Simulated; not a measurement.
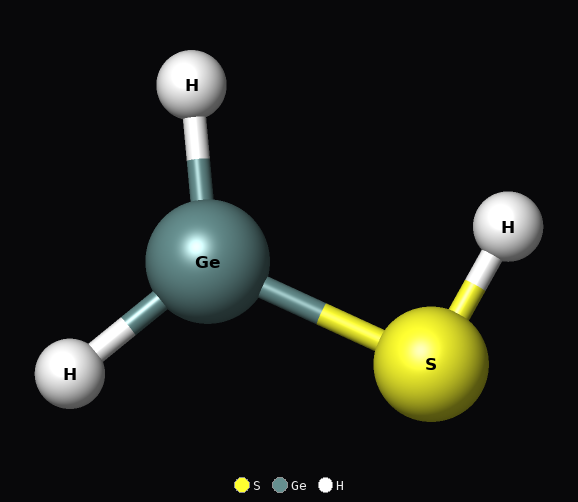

Charge +1, singlet. Computed geometry: PBE0-D4/def2-TZVP optimisation. No frequency run is at hand to confirm it as a minimum. Properties computed with RKS PBE0-D4/def2-TZVPP.

Give the HOMO energy (Kohn–Sham orbital) at this level.

Answer. −14.52 eV.

What is the LUMO energy (Kohn–Sham orbital)?

Answer. −8.84 eV.

The PBE0-D4/def2-TZVPP run behind this (5 atoms in its input) took 1.5 s (wall time) on 2 threads of Arm Neoverse V1. The host was shared, so the time is rough. The program was a development build.
